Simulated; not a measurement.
# 2H-MoSe₂ 4 layers, 2H (AA') from above and from the side

2H-MoSe₂ 4 layers, 2H (AA'); a = 3.278 Å in the plane. This is the relaxed structure, by PBE with D3(BJ) dispersion.

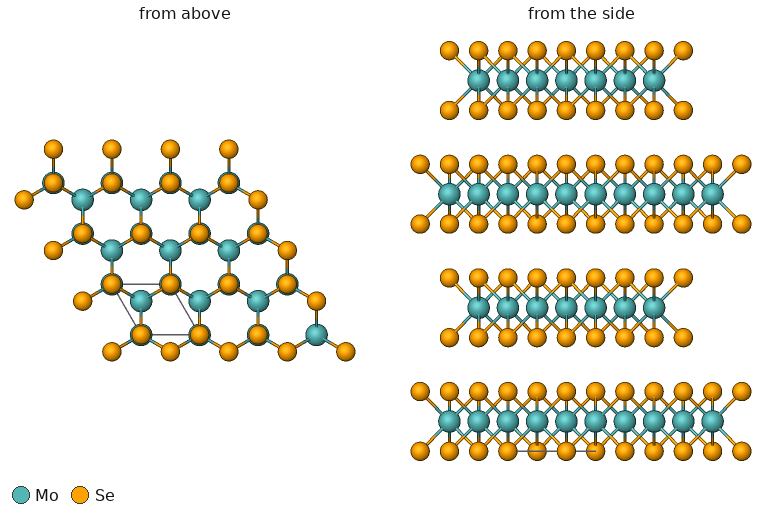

Four layers lie on one another. The gap between them, from the highest nuclei of one to the lowest of the next, measures 3.02 Å, and no bonds cross it. The closest atoms on its two sides are 3.57 Å apart. Around each Mo lie six Se, at the corners of a trigonal prism, 2.53 Å away. Seen from above, the lower neighbours of Mo hide right under the upper ones, as in any trigonal prism that stands upright.

Cost of the run (cell relaxation, PBE-D3(BJ), MoSe2, 12 atoms, k-mesh 12×12×1, cutoff 420 eV): 3 min of wall time on 4 threads of Intel Xeon 6975P-C (Granite Rapids), shared host.
